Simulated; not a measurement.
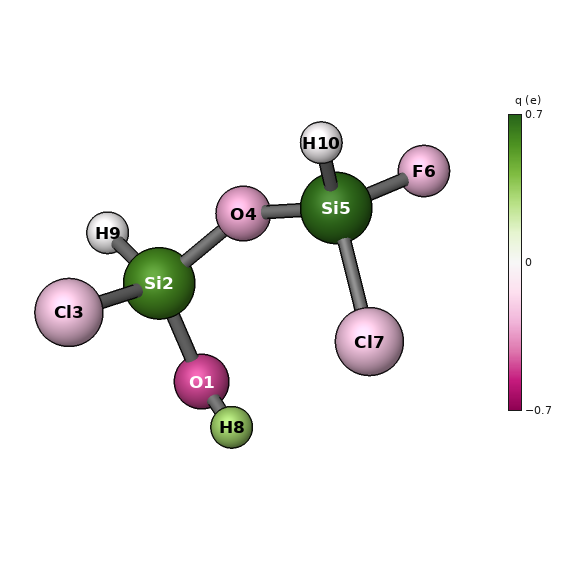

Atoms are coloured by their Mulliken charges. Computed geometry: PBE0-D4/def2-TZVP optimisation. No frequency run is at hand to confirm it as a minimum. Level of theory: RKS PBE0-D4/def2-TZVP.

Which atom carries the highest charge (most positive or least negative)?

Answer. Si5 (0.66 e).

And the lowest?

Answer. O1 (−0.50 e).

List the Mulliken charges.

```tsv
atom	value (e)
O1	−0.50
Si2	0.59
Cl3	−0.23
O4	−0.32
Si5	0.66
F6	−0.28
Cl7	−0.23
H8	0.33
H9	−0.01
H10	−0.02
```

Mulliken values depend strongly on the basis set and can even reverse the polarity of a bond.

Run time: the PBE0-D4/def2-TZVP relaxation behind this (10 atoms in its input) took 81 s (wall time) on one NVIDIA H100 GPU, with 2 threads of AMD EPYC 7R13. The host and GPU were shared, and the program was a development build.
